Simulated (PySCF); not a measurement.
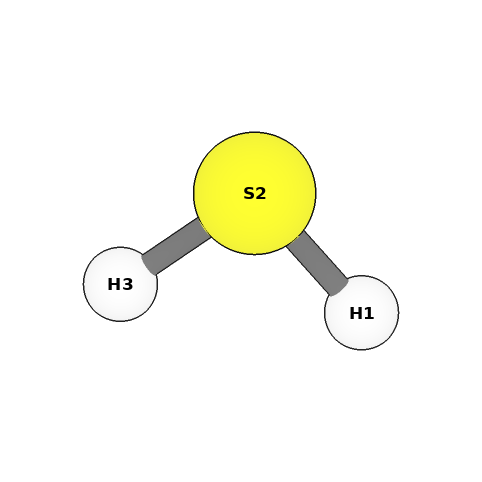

Numbered structure. The geometry was computed by an optimisation with PBE0-D4/def2-TZVP. No frequency run is at hand to confirm it as a minimum.

Give the bond lengths.

```tsv
bond	length (Å)
H1–S2	1.341
S2–H3	1.341
```

The PBE0-D4/def2-TZVP relaxation behind this (3 atoms in its input) took 2 s of wall time on 4 threads of Arm Neoverse V1. The host was shared, so the time is rough.
